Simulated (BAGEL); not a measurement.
**doublet [CH3AlF2]+ at 4 levels**

Aim: a comparison of 4 runs (UHF/STO-3G, ROHF/6-31G*, ROHF/def2-SVPD, UHF/def2-SVPD) of doublet [CH3AlF2]+. 

The calculation is run with BAGEL 1.2.2.

**1. The structure to begin with**

The species is [CH3AlF2]+ (7 atoms), meant as a doublet with charge +1. SMILES of the parent species: `[CH3][Al]([F])[F]`. Geometry: relaxed at PBE0-D4/def2-TZVP. That shape belongs to the parent species and isn't relaxed for this state.

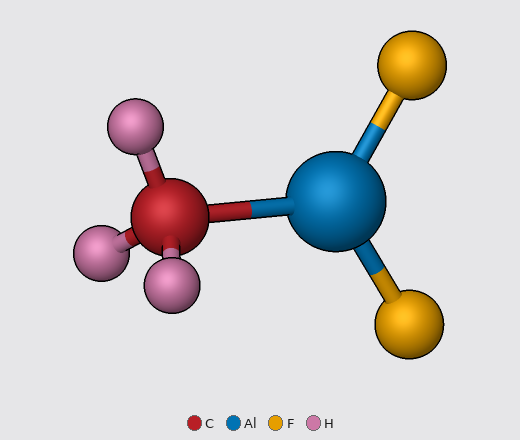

The structure, seen from a chosen angle (carbon red, aluminium blue, fluorine amber, hydrogen pink).

**2. The energy at UHF/STO-3G (density fitting with qzvpp-jkfit) (run 1)**

File input.json:

```json
{ "bagel" : [

{
  "title" : "molecule",
  "basis" : "sto-3g",
  "df_basis" : "qzvpp-jkfit",
  "angstrom" : true,
  "geometry" : [
    { "atom" : "C", "xyz" : [      -0.253600,       0.825900,      -0.238700 ] },
    { "atom" : "Al", "xyz" : [       0.293100,      -0.956200,       0.245500 ] },
    { "atom" : "F", "xyz" : [       1.513200,      -1.219500,       1.315500 ] },
    { "atom" : "F", "xyz" : [      -0.423400,      -2.297600,      -0.378600 ] },
    { "atom" : "H", "xyz" : [      -1.075800,       0.816000,      -0.956100 ] },
    { "atom" : "H", "xyz" : [      -0.573400,       1.384500,       0.645100 ] },
    { "atom" : "H", "xyz" : [       0.581100,       1.378900,      -0.678200 ] }
  ]
},

{
  "title" : "uhf",
  "charge" : 1,
  "nopen" : 1
},

{
  "title" : "print",
  "file" : "orbitals.molden",
  "orbitals" : true
}

]}
```

On the command line:

```console
BAGEL_NUM_THREADS=1 BAGEL input.json > input.out
```

Log:

```text
* using 1 threads per process

  ===============================================================
  ===============================================================

  *** Geometry ***

  { "atom" : "C", "xyz" : [     -0.479235,      1.560725,     -0.451078 ] },
  { "atom" : "Al", "xyz" : [      0.553879,     -1.806956,      0.463928 ] },
  { "atom" : "F", "xyz" : [      2.859534,     -2.304521,      2.485935 ] },
  { "atom" : "F", "xyz" : [     -0.800110,     -4.341835,     -0.715450 ] },
  { "atom" : "H", "xyz" : [     -2.032967,      1.542017,     -1.806767 ] },
  { "atom" : "H", "xyz" : [     -1.083569,      2.616326,      1.219062 ] },
  { "atom" : "H", "xyz" : [      1.098120,      2.605743,     -1.281612 ] },

  Number of auxiliary basis functions:      411

  Since a DF basis is specified, we compute 2- and 3-index integrals:
    o Being stored without compression. Storage requirement is 0.002 GB

  Number of basis functions:       27
  Number of electrons      :       40

    * METHOD: MOLECULE                             0.18

  *** Open-shell HF ***

  === Nuclear Repulsion ===
   156.1292904402

      * DIIS with orbital gradients will be used.

  === UHF iteration (sto-3g) ===
      0       -473.84617395          0.04846404           0.04
      1       -474.00485153          0.02475588           0.03
      2       -474.03713458          0.00917000           0.04
      3       -474.04365419          0.00138509           0.03
      4       -474.04504672          0.00089250           0.03
      5       -474.04557259          0.00071225           0.03
      6       -474.04608936          0.00052234           0.04
      7       -474.04640685          0.00030273           0.04
      8       -474.04648704          0.00017690           0.04
      9       -474.04651367          0.00011853           0.04
     10       -474.04653144          0.00008967           0.04
     11       -474.04653350          0.00009075           0.04
     12       -474.04653403          0.00009201           0.04
     13       -474.04652750          0.00007131           0.04
     14       -474.04652285          0.00004558           0.04
     15       -474.04652169          0.00001560           0.04
     16       -474.04652178          0.00000819           0.04
     17       -474.04652184          0.00000392           0.04
     18       -474.04652185          0.00000297           0.04
     19       -474.04652186          0.00000204           0.04
     20       -474.04652186          0.00000169           0.04
     21       -474.04652186          0.00000136           0.04
     22       -474.04652186          0.00000099           0.04
     23       -474.04652186          0.00000074           0.04
     24       -474.04652186          0.00000061           0.04
     25       -474.04652187          0.00000047           0.04
     26       -474.04652187          0.00000024           0.04
     27       -474.04652187          0.00000017           0.04
     28       -474.04652187          0.00000016           0.04
     29       -474.04652187          0.00000015           0.04
     30       -474.04652187          0.00000013           0.04
     31       -474.04652187          0.00000013           0.04
     32       -474.04652187          0.00000012           0.04
     33       -474.04652187          0.00000010           0.04
     34       -474.04652187          0.00000009           0.04
     35       -474.04652187          0.00000006           0.04
     36       -474.04652187          0.00000005           0.03
     37       -474.04652187          0.00000004           0.03
     38       -474.04652187          0.00000002           0.04
     39       -474.04652187          0.00000001           0.04
    * SCF iteration converged.

    * S^2 (UHF) is 0.8246

    * Permanent dipole moment:
           (    0.376156,    -1.205456,     0.333247) a.u.

    * METHOD: UHF                                  1.52

    * METHOD: PRINT                                0.01

  ===============================================================
```

It took 1.9 s on 1 thread of Arm Neoverse N1, shared host; peak memory 0.081 GiB.

**3. The energy at ROHF/6-31G(d) (density fitting with qzvpp-jkfit, spherical functions) (run 2)**

File hf.json:

```json
{ "bagel" : [

{
  "title" : "molecule",
  "basis" : "6-31gs.json",
  "df_basis" : "qzvpp-jkfit",
  "angstrom" : true,
  "geometry" : [
    { "atom" : "C", "xyz" : [      -0.253600,       0.825900,      -0.238700 ] },
    { "atom" : "Al", "xyz" : [       0.293100,      -0.956200,       0.245500 ] },
    { "atom" : "F", "xyz" : [       1.513200,      -1.219500,       1.315500 ] },
    { "atom" : "F", "xyz" : [      -0.423400,      -2.297600,      -0.378600 ] },
    { "atom" : "H", "xyz" : [      -1.075800,       0.816000,      -0.956100 ] },
    { "atom" : "H", "xyz" : [      -0.573400,       1.384500,       0.645100 ] },
    { "atom" : "H", "xyz" : [       0.581100,       1.378900,      -0.678200 ] }
  ]
},

{
  "title" : "rohf",
  "charge" : 1,
  "nopen" : 1
},

{
  "title" : "print",
  "file" : "orbitals.molden",
  "orbitals" : true
}

]}
```

The basis set 6-31G* is read from a file made from the Basis Set Exchange's data (not shown).

On the command line:

```console
BAGEL_NUM_THREADS=1 BAGEL hf.json > hf.out
```

Log:

```text
* using 1 threads per process

  ===============================================================
  ===============================================================

  *** Geometry ***

  { "atom" : "C", "xyz" : [     -0.479235,      1.560725,     -0.451078 ] },
  { "atom" : "Al", "xyz" : [      0.553879,     -1.806956,      0.463928 ] },
  { "atom" : "F", "xyz" : [      2.859534,     -2.304521,      2.485935 ] },
  { "atom" : "F", "xyz" : [     -0.800110,     -4.341835,     -0.715450 ] },
  { "atom" : "H", "xyz" : [     -2.032967,      1.542017,     -1.806767 ] },
  { "atom" : "H", "xyz" : [     -1.083569,      2.616326,      1.219062 ] },
  { "atom" : "H", "xyz" : [      1.098120,      2.605743,     -1.281612 ] },

  Number of auxiliary basis functions:      411

  Since a DF basis is specified, we compute 2- and 3-index integrals:
    o Being stored without compression. Storage requirement is 0.014 GB

  Number of basis functions:       66
  Number of electrons      :       40

    * METHOD: MOLECULE                             0.25

  *** Open-shell HF ***

  === Nuclear Repulsion ===
   156.1292904402

      * DIIS with orbital gradients will be used.

  === ROHF iteration (6-31gs.json) ===
      0       -479.87476382          0.05458603           0.10
      1       -480.03008812          0.03923166           0.10
      2       -480.09739381          0.02568056           0.10
      3       -480.14917390          0.00138451           0.10
      4       -480.14963807          0.00044890           0.10
      5       -480.14974611          0.00014500           0.10
      6       -480.14977103          0.00004352           0.10
      7       -480.14977864          0.00001364           0.10
      8       -480.14977984          0.00000348           0.10
      9       -480.14977994          0.00000108           0.10
     10       -480.14977993          0.00000048           0.10
     11       -480.14977994          0.00000024           0.10
     12       -480.14977994          0.00000013           0.10
     13       -480.14977994          0.00000007           0.10
     14       -480.14977995          0.00000003           0.10
     15       -480.14977995          0.00000001           0.10
     16       -480.14977995          0.00000001           0.10
    * SCF iteration converged.

    * S^2 (ROHF) is 0.7500

    * Permanent dipole moment:
           (    0.944958,    -3.065440,     0.837078) a.u.

    * METHOD: ROHF                                 1.86

    * METHOD: PRINT                                0.02

  ===============================================================
```

It took 2.3 s on 1 thread of Arm Neoverse N1, shared host; peak memory 0.084 GiB.

Run 3 isn't shown in full; the table further down has it.

**4. A single-point energy at UHF/def2-SVPD (density fitting with qzvpp-jkfit) (run 4)**

File input.json:

```json
{ "bagel": [

{
  "title": "molecule",
  "basis": "def2-svpd.json",
  "df_basis": "qzvpp-jkfit",
  "angstrom": "true",
  "geometry": [
    { "atom": "C", "xyz": [      -0.253600,       0.825900,      -0.238700 ] },
    { "atom": "Al", "xyz": [       0.293100,      -0.956200,       0.245500 ] },
    { "atom": "F", "xyz": [       1.513200,      -1.219500,       1.315500 ] },
    { "atom": "F", "xyz": [      -0.423400,      -2.297600,      -0.378600 ] },
    { "atom": "H", "xyz": [      -1.075800,       0.816000,      -0.956100 ] },
    { "atom": "H", "xyz": [      -0.573400,       1.384500,       0.645100 ] },
    { "atom": "H", "xyz": [       0.581100,       1.378900,      -0.678200 ] }
  ]
},

{
  "title": "uhf",
  "charge": 1,
  "nopen": 1
},

{
  "title": "print",
  "file": "orbitals.molden",
  "orbitals": "true"
}

]}
```

The basis set def2-SVPD is read from a file made from the Basis Set Exchange's data (not shown).

On the command line:

```console
BAGEL_NUM_THREADS=1 BAGEL input.json > input.out
```

Log:

```text
* using 1 threads per process

  ===============================================================
  ===============================================================

  *** Geometry ***

  { "atom" : "C", "xyz" : [     -0.479235,      1.560725,     -0.451078 ] },
  { "atom" : "Al", "xyz" : [      0.553879,     -1.806956,      0.463928 ] },
  { "atom" : "F", "xyz" : [      2.859534,     -2.304521,      2.485935 ] },
  { "atom" : "F", "xyz" : [     -0.800110,     -4.341835,     -0.715450 ] },
  { "atom" : "H", "xyz" : [     -2.032967,      1.542017,     -1.806767 ] },
  { "atom" : "H", "xyz" : [     -1.083569,      2.616326,      1.219062 ] },
  { "atom" : "H", "xyz" : [      1.098120,      2.605743,     -1.281612 ] },

  Number of auxiliary basis functions:      411

  Since a DF basis is specified, we compute 2- and 3-index integrals:
    o Being stored without compression. Storage requirement is 0.043 GB

  Number of basis functions:      114
  Number of electrons      :       40

    * METHOD: MOLECULE                             0.31

  *** Open-shell HF ***

  === Nuclear Repulsion ===
   156.1292904402

      * DIIS with orbital gradients will be used.

  === UHF iteration (def2-svpd.json) ===
      0       -479.49863772          0.04587592           0.20
      1       -479.70281841          0.03843012           0.20
      2       -479.81994378          0.02409708           0.20
      3       -479.91834195          0.00134438           0.20
      4       -479.91908202          0.00036396           0.20
      5       -479.91916362          0.00013080           0.20
      6       -479.91918181          0.00004976           0.20
      7       -479.91918621          0.00001446           0.20
      8       -479.91918688          0.00000546           0.20
      9       -479.91918705          0.00000244           0.21
     10       -479.91918707          0.00000101           0.21
     11       -479.91918708          0.00000040           0.21
     12       -479.91918709          0.00000023           0.20
     13       -479.91918709          0.00000014           0.20
     14       -479.91918709          0.00000007           0.20
     15       -479.91918709          0.00000004           0.20
     16       -479.91918709          0.00000003           0.20
     17       -479.91918709          0.00000002           0.20
     18       -479.91918709          0.00000001           0.20
    * SCF iteration converged.

    * S^2 (UHF) is 0.7561

    * Permanent dipole moment:
           (    0.964077,    -3.119042,     0.853961) a.u.

    * METHOD: UHF                                  4.13

    * METHOD: PRINT                                0.06

  ===============================================================
```

It took 4.8 s on 1 thread of Arm Neoverse N1, shared host; peak memory 0.13 GiB.

**5. All runs side by side**

```
run                                                                level  energy (Eh)   ⟨S²⟩  wall time
  1                        UHF/STO-3G (density fitting with qzvpp-jkfit)  -474.046522  0.825      1.9 s
  2  ROHF/6-31G* (density fitting with qzvpp-jkfit, spherical functions)  -480.149780  0.750      2.3 s
  3                    ROHF/def2-SVPD (density fitting with qzvpp-jkfit)  -479.916408  0.750      4.5 s
  4                     UHF/def2-SVPD (density fitting with qzvpp-jkfit)  -479.919187  0.756      4.8 s
```

**6. What came out**

| quantity | value |
| --- | --- |
| run 4: total energy | -479.91919 Eh |
| run 4: ⟨S²⟩ | 0.756 |

**Reading.** In run 1 the basis is minimal, so dipoles, gaps and forces are rough. All runs together took 14 s, the longest 4.8 s.
